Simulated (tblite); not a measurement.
Run report: C6H12O2Si2, geometry relaxation

- system: C6H12O2Si2
- method: GFN2-xTB geometry optimisation, gas phase (tblite 0.8.0)

It belongs to a series of runs on one base structure; here: H on Si replaced by isopropenyl.

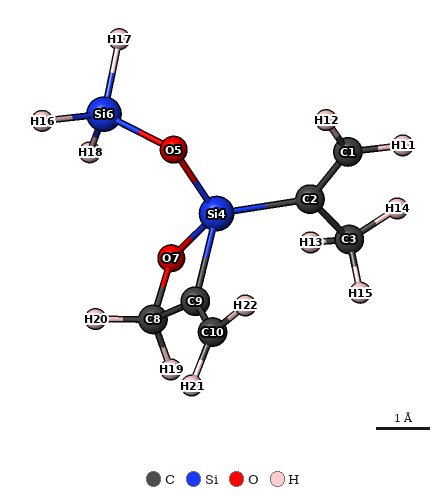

**Figure 1.** The structure as given in the input (ball-and-stick view, seen at a tilt; atoms are numbered from 1 in the order of the input). Bond lengths as drawn: C–C 1.34 to 1.51 Å, C–H 1.08 to 1.11 Å, C–O 1.39 Å, C–Si 1.83 to 1.84 Å, H–Si 1.46 to 1.48 Å and O–Si 1.69 to 1.70 Å.

**Input file**
```
{"job": {"kind": "relax", "xc": "GFN2-xTB", "basis": "xTB"}, "charge": 0, "multiplicity": 1}
C      2.500900     0.341300     1.007000
C      1.683700    -0.160800     0.070100
C      2.307600    -1.126100    -0.909000
Si    -0.082400     0.298200     0.019600
O     -0.546400     1.704700     0.852100
Si    -1.254800     2.882500    -0.153900
O     -0.886200    -0.087500    -1.413700
C     -1.808200    -1.025300    -0.975700
C     -1.251400    -1.074600     0.400800
C     -1.468600    -1.777400     1.518500
H      3.533300     0.038900     0.993200
H      2.174300     1.033300     1.772200
H      1.835000    -0.852500    -1.876700
H      3.401900    -0.951600    -0.884100
H      2.011700    -2.140700    -0.642800
H     -2.561200     3.212400     0.458800
H     -0.383200     4.068600    -0.175900
H     -1.477200     2.371300    -1.500200
H     -1.765800    -2.012500    -1.459000
H     -2.824700    -0.582600    -0.988100
H     -2.251800    -2.545200     1.464200
H     -0.897000    -1.595000     2.421900
```

The first line tells a small driver script what to run in tblite; the rest is the geometry in Å.

Command:
```bash
OMP_NUM_THREADS=1 python <driver script> task.json out
```

**Log**
```
step      E/eV     max force
  0    -831.91706    3.390
  1    -832.22253    2.818
  2    -832.38310    1.042
  3    -832.48173    0.719
  4    -832.60383    0.642
  5    -832.64180    0.753
  6    -832.68181    0.560
  7    -832.73289    0.468
  8    -832.75928    0.377
  9    -832.77620    0.354
 10    -832.79064    0.350
 11    -832.80756    0.343
 12    -832.82495    0.308
 13    -832.84005    0.263
 14    -832.85269    0.230
 15    -832.86458    0.224
 16    -832.87495    0.227
 17    -832.88274    0.192
 18    -832.88954    0.177
 19    -832.89672    0.200
 20    -832.90473    0.192
 21    -832.91166    0.156
 22    -832.91546    0.112
 23    -832.91729    0.111
 24    -832.91889    0.100
 25    -832.92062    0.103
 26    -832.92223    0.091
 27    -832.92372    0.078
 28    -832.92534    0.090
 29    -832.92732    0.106
 30    -832.92952    0.113
 31    -832.93164    0.109
 32    -832.93355    0.102
 33    -832.93537    0.093
 34    -832.93705    0.073
 35    -832.93841    0.063
 36    -832.93953    0.090
 37    -832.94065    0.110
 38    -832.94207    0.115
 39    -832.94410    0.102
 40    -832.94714    0.145
 41    -832.95159    0.183
 42    -832.95715    0.187
 43    -832.96246    0.171
 44    -832.96701    0.124
 45    -832.97072    0.137
 46    -832.97360    0.116
 47    -832.97594    0.097
 48    -832.97771    0.098
 49    -832.97945    0.144
 50    -832.98113    0.114
 51    -832.98303    0.062
 52    -832.98385    0.067
 53    -832.98500    0.059
 54    -832.98580    0.101
 55    -832.98653    0.059
 56    -832.98713    0.060
 57    -832.98765    0.049
 58    -832.98811    0.051
 59    -832.98847    0.055
 60    -832.98875    0.037
 61    -832.98895    0.024
 62    -832.98911    0.030
 63    -832.98925    0.030
 64    -832.98940    0.033
 65    -832.98955    0.026
 66    -832.98967    0.026
 67    -832.98979    0.028
 68    -832.98994    0.031
 69    -832.99010    0.033
 70    -832.99028    0.037
 71    -832.99047    0.030
 72    -832.99066    0.030
 73    -832.99089    0.033
 74    -832.99121    0.049
 75    -832.99163    0.057
 76    -832.99211    0.060
 77    -832.99261    0.068
 78    -832.99310    0.053
 79    -832.99358    0.047
 80    -832.99405    0.052
 81    -832.99451    0.052
 82    -832.99492    0.055
 83    -832.99537    0.048
 84    -832.99590    0.057
 85    -832.99652    0.061
 86    -832.99720    0.077
 87    -832.99790    0.060
 88    -832.99858    0.052
 89    -832.99930    0.063
 90    -832.99989    0.087
 91    -833.00061    0.065
 92    -833.00128    0.057
 93    -833.00206    0.054
 94    -833.00233    0.042
 95    -833.00264    0.041
 96    -833.00283    0.037
 97    -833.00301    0.032
 98    -833.00319    0.027
 99    -833.00335    0.028
100    -833.00350    0.030
101    -833.00365    0.029
102    -833.00382    0.034
103    -833.00399    0.037
104    -833.00415    0.030
105    -833.00427    0.022
106    -833.00437    0.021
107    -833.00447    0.022
108    -833.00460    0.032
109    -833.00476    0.032
110    -833.00498    0.041
111    -833.00526    0.047
112    -833.00564    0.052
113    -833.00620    0.074
114    -833.00664    0.070
115    -833.00740    0.081
116    -833.00802    0.091
117    -833.00880    0.070
118    -833.00941    0.082
119    -833.01032    0.080
120    -833.01151    0.077
121    -833.01193    0.075
122    -833.01266    0.056
123    -833.01332    0.077
124    -833.01398    0.049
125    -833.01452    0.037
126    -833.01483    0.040
127    -833.01503    0.030
128    -833.01516    0.026
129    -833.01527    0.021
130    -833.01539    0.023
131    -833.01546    0.020
132    -833.01553    0.018
133    -833.01559    0.013
134    -833.01565    0.014
135    -833.01568    0.011
136    -833.01571    0.009
```

**Trajectory as extended XYZ (Å, eV, eV/Å), 5 of the 137 frames kept, from step=0 to step=136**
```
22
Properties=species:S:1:pos:R:3:forces:R:3 step=0 energy=-831.91706
C     2.5009    0.3413    1.0070   -0.5900  -0.0180  -0.2750
C     1.6837   -0.1608    0.0701    2.0900   0.3910   0.7700
C     2.3076   -1.1261   -0.9090   -0.7410   0.9640  -0.3920
Si   -0.0824    0.2982    0.0196   -1.3930   0.5920   0.6720
O    -0.5464    1.7047    0.8521    0.0180  -0.1420  -2.4140
Si   -1.2548    2.8825   -0.1539   -0.0180  -0.0490   0.9600
O    -0.8862   -0.0875   -1.4137    1.0520   1.4460  -2.0420
C    -1.8082   -1.0253   -0.9757   -0.5630  -0.4500   1.2590
C    -1.2514   -1.0746    0.4008   -0.4690  -1.1710   3.1470
C    -1.4686   -1.7774    1.5185   -0.7030  -0.1800  -1.3490
H     3.5333    0.0389    0.9932    0.1430   0.1020   0.3150
H     2.1743    1.0333    1.7722    0.0820  -0.1290  -0.2330
H     1.8350   -0.8525   -1.8767    0.7400  -0.5440   0.2800
H     3.4019   -0.9516   -0.8841   -0.7660  -0.5330  -0.3400
H     2.0117   -2.1407   -0.6428    0.2940   0.0620  -0.1500
H    -2.5612    3.2124    0.4588    0.3220  -0.1800   0.0080
H    -0.3832    4.0686   -0.1759    0.0310  -0.3160   0.0820
H    -1.4772    2.3713   -1.5002    0.0410   0.0910  -0.0090
H    -1.7658   -2.0125   -1.4590   -0.0020   0.4880  -0.3210
H    -2.8247   -0.5826   -0.9881    0.2940  -0.4250  -0.1890
H    -2.2518   -2.5452    1.4642    0.4570   0.2010   0.5670
H    -0.8970   -1.5950    2.4219   -0.3190  -0.2000  -0.3460
22
Properties=species:S:1:pos:R:3:forces:R:3 step=34 energy=-832.93705
C     2.5419    0.4380    0.9870    0.0110   0.0150   0.0090
C     1.7664   -0.1261    0.0734   -0.0500   0.0150   0.0030
C     2.3171   -1.0979   -0.9231    0.0250  -0.0310  -0.0010
Si   -0.0808    0.2123   -0.0208   -0.0460  -0.0440  -0.0090
O    -0.3407    1.7840    0.2823   -0.0240  -0.0470   0.0120
Si   -1.2478    3.0557   -0.1911    0.0330   0.0130   0.0600
O    -0.8062   -0.2712   -1.4453   -0.0450   0.0150  -0.0110
C    -1.7833   -1.1404   -0.8693    0.0290  -0.0360   0.0300
C    -1.3359   -1.0856    0.5657    0.0270   0.0160   0.0300
C    -1.6485   -1.8905    1.5637   -0.0080   0.0370  -0.0220
H     3.5995    0.2302    1.0330    0.0470   0.0230   0.0170
H     2.1567    1.1277    1.7152   -0.0350   0.0340   0.0050
H     1.9635   -0.8526   -1.9207   -0.0140  -0.0140  -0.0310
H     3.4034   -1.0952   -0.9135    0.0690  -0.0020  -0.0010
H     1.9727   -2.1024   -0.6843   -0.0490  -0.0410  -0.0190
H    -2.3935    3.1099    0.7165   -0.0260  -0.0220   0.0040
H    -0.3434    4.1879   -0.0173    0.0350  -0.0060   0.0040
H    -1.6627    2.8785   -1.5782   -0.0330   0.0200  -0.0200
H    -1.7186   -2.1321   -1.3203    0.0350  -0.0170  -0.0510
H    -2.7852   -0.7345   -1.0356    0.0390   0.0100   0.0150
H    -2.3743   -2.6818    1.4375   -0.0200   0.0220   0.0400
H    -1.2107   -1.7944    2.5442    0.0000   0.0390  -0.0620
22
Properties=species:S:1:pos:R:3:forces:R:3 step=68 energy=-832.98994
C     2.4739    0.6090    0.8002   -0.0030  -0.0070   0.0010
C     1.7598   -0.1227   -0.0438   -0.0120  -0.0070   0.0140
C     2.3863   -1.1788   -0.9019   -0.0040  -0.0010   0.0020
Si   -0.1012    0.1218   -0.1808   -0.0160   0.0000   0.0020
O    -0.4023    1.6780    0.1348    0.0000   0.0070   0.0000
Si   -1.1962    3.0923    0.0377    0.0110  -0.0080   0.0060
O    -0.8152   -0.4490   -1.5751   -0.0020   0.0060  -0.0050
C    -1.7169   -1.3708   -0.9545    0.0100   0.0090  -0.0050
C    -1.3424   -1.1437    0.4840   -0.0070  -0.0260   0.0150
C    -1.7991   -1.7132    1.5820    0.0140   0.0020  -0.0260
H     3.5404    0.4818    0.9104    0.0020   0.0090  -0.0130
H     2.0144    1.3688    1.4075    0.0130   0.0040  -0.0070
H     2.2612   -0.9164   -1.9512   -0.0070  -0.0160   0.0000
H     3.4473   -1.2859   -0.6855   -0.0020   0.0020  -0.0020
H     1.8914   -2.1354   -0.7433    0.0030  -0.0070   0.0060
H    -2.2592    3.0465    1.0408   -0.0090   0.0010   0.0160
H    -0.1625    4.0775    0.3486   -0.0070   0.0000   0.0020
H    -1.7398    3.2583   -1.3074   -0.0020   0.0010  -0.0140
H    -1.5139   -2.3821   -1.3160    0.0060   0.0170   0.0080
H    -2.7473   -1.0998   -1.1965    0.0210   0.0040   0.0000
H    -2.5740   -2.4661    1.5557    0.0040   0.0040   0.0080
H    -1.4152   -1.4506    2.5534   -0.0140   0.0060  -0.0080
22
Properties=species:S:1:pos:R:3:forces:R:3 step=102 energy=-833.00382
C     2.5640    0.6999    0.6375   -0.0040   0.0110  -0.0200
C     1.7706   -0.1074   -0.0524   -0.0010   0.0010   0.0130
C     2.3012   -1.2999   -0.7894    0.0070   0.0010  -0.0040
Si   -0.0878    0.1758   -0.1509    0.0060   0.0110  -0.0080
O    -0.3838    1.7181    0.2284   -0.0050   0.0000  -0.0250
Si   -1.2450    3.0961    0.1577    0.0110  -0.0210   0.0240
O    -0.7657   -0.3491   -1.5821   -0.0080   0.0040   0.0200
C    -1.6030   -1.3645   -1.0212    0.0000   0.0060   0.0020
C    -1.3217   -1.1330    0.4372    0.0190  -0.0070   0.0120
C    -1.8597   -1.6855    1.5063   -0.0020   0.0090  -0.0230
H     3.6316    0.5463    0.6925   -0.0100   0.0000   0.0020
H     2.1725    1.5532    1.1623   -0.0020   0.0040   0.0000
H     1.9997   -1.2512   -1.8342   -0.0010  -0.0050   0.0090
H     3.3867   -1.3488   -0.7330   -0.0020  -0.0090   0.0120
H     1.8821   -2.2133   -0.3687    0.0060  -0.0050   0.0010
H    -2.3016    2.9853    1.1635   -0.0050  -0.0040  -0.0030
H    -0.2539    4.1151    0.4939    0.0040   0.0080  -0.0020
H    -1.7956    3.2685   -1.1835   -0.0020  -0.0010  -0.0050
H    -1.2748   -2.3437   -1.3788   -0.0110  -0.0040  -0.0020
H    -2.6402   -1.1990   -1.3182   -0.0040   0.0200  -0.0050
H    -2.6275   -2.4418    1.4317   -0.0010  -0.0180   0.0100
H    -1.5585   -1.4016    2.5005    0.0050  -0.0010  -0.0080
22
Properties=species:S:1:pos:R:3:forces:R:3 step=136 energy=-833.01571
C     2.6005    0.8273    0.3984    0.0010   0.0000   0.0000
C     1.7903   -0.1016   -0.0887    0.0000   0.0000   0.0060
C     2.2980   -1.4352   -0.5468   -0.0020   0.0020  -0.0040
Si   -0.0618    0.1928   -0.2277    0.0000   0.0010  -0.0040
O    -0.3431    1.7376    0.1529    0.0050  -0.0010   0.0020
Si   -1.2802    3.0597    0.2782    0.0040   0.0000  -0.0080
O    -0.7493   -0.3048   -1.6626   -0.0030   0.0020  -0.0030
C    -1.6434   -1.2750   -1.1085    0.0000  -0.0010   0.0020
C    -1.3144   -1.1036    0.3477    0.0060  -0.0020   0.0000
C    -1.8102   -1.7069    1.4093   -0.0020  -0.0020   0.0050
H     3.6663    0.6746    0.4776    0.0010   0.0020   0.0040
H     2.2227    1.7779    0.7310    0.0030   0.0020  -0.0070
H     1.9737   -1.6244   -1.5684   -0.0020  -0.0010   0.0000
H     3.3843   -1.4790   -0.5044   -0.0010  -0.0050   0.0070
H     1.8872   -2.2250    0.0816   -0.0020   0.0040  -0.0080
H    -2.2947    2.7829    1.2951   -0.0030   0.0050   0.0010
H    -0.3269    4.0863    0.6927   -0.0050   0.0030   0.0040
H    -1.8881    3.3489   -1.0185    0.0000  -0.0050   0.0030
H    -1.4020   -2.2642   -1.5045    0.0020   0.0020  -0.0050
H    -2.6723   -1.0198   -1.3702    0.0000   0.0010  -0.0020
H    -2.5825   -2.4588    1.3337   -0.0020  -0.0010   0.0020
H    -1.4645   -1.4705    2.4014   -0.0010  -0.0050   0.0060
```

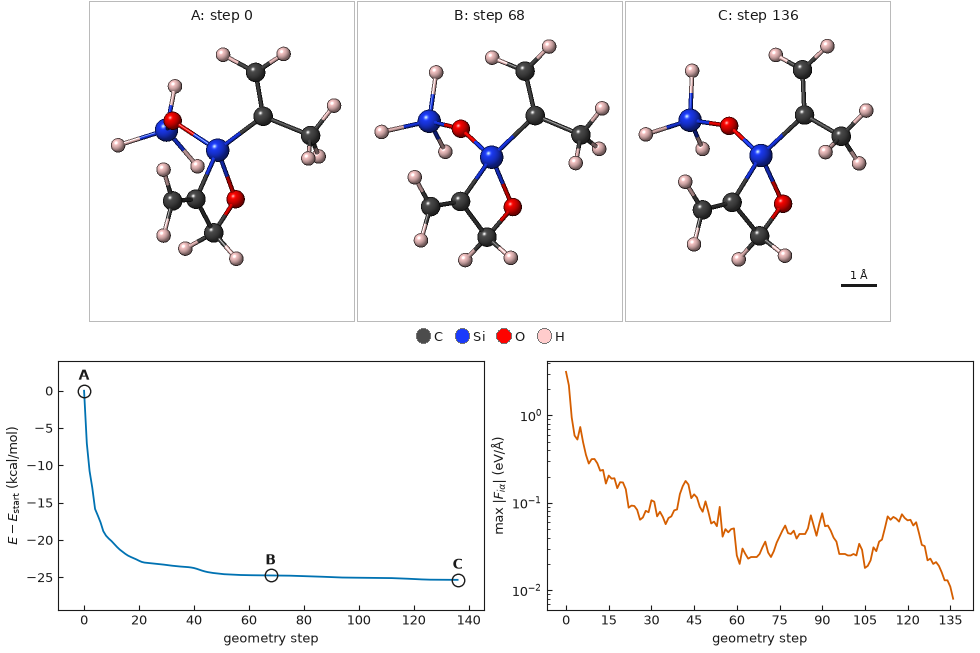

**Figure 2.** Frames of the relaxation (ball-and-stick view, seen at a tilt) above the curves, on which the letters mark them (steps are counted from 0).

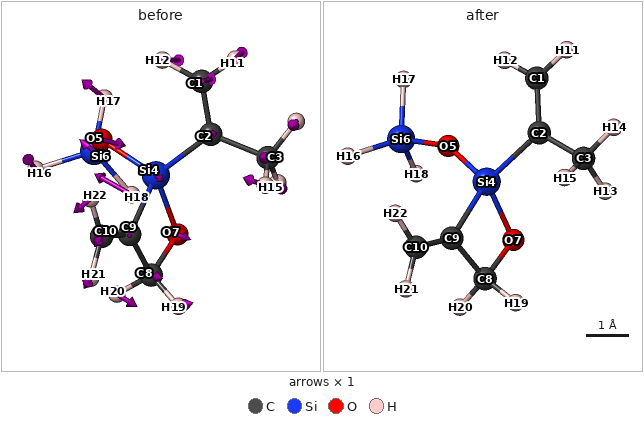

**Figure 3.** Before (left) and after (right) the relaxation, at one scale (ball-and-stick view, seen at a tilt). The pink arrows give the displacements, at true length. The energy falls by 25.3 kcal/mol in 136 geometry steps. Largest force component: 3.1 eV/Å at the start, 0.008 eV/Å at the end. The largest move after the best rigid fit is that of H12, 1.26 Å. By element the largest moves are H 1.26 Å, C 0.77 Å, O 0.73 Å, Si 0.47 Å. Among the contacts that change: Si4–O5 1.699 → 1.616 Å, O5–Si6 1.703 → 1.625 Å, C2–Si4 1.825 → 1.880 Å, Si4–C9 1.843 → 1.892 Å. Among the angles that change: Si4–O5–Si6 113.4° → 153.7°, Si4–C9–C10 131.8° → 143.9°, C2–Si4–O5 117.3° → 107.7°. (Atoms are counted from 1 in the order of the input.)

**Results in brief**

- outcome: converged
- total energy: −833.0157 eV
- hardware: 1 CPU thread, shared host
- wall time: 2.6 s
- peak memory: 0.18 GiB

Hardware used: one thread of Arm Neoverse N1. The machine was shared with other jobs.
